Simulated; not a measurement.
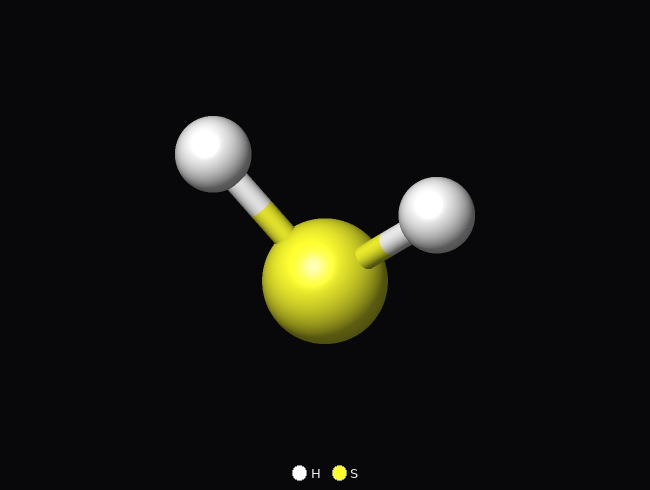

The computed structure is the end point of a PBE0-D4/def2-TZVP optimisation. Method: RKS PBE0-D4/def2-TZVP.

### Estimate the harmonic zero-point energy.

39.9 kJ/mol.

### Give the dipole moment at this level.

1.16 D.

The PBE0-D4/def2-TZVP vibrational analysis behind this (3 atoms in its input) took 0.5 s of wall time on 8 threads of Arm Neoverse V2. The host was shared, so the time is rough. The program was a development build.
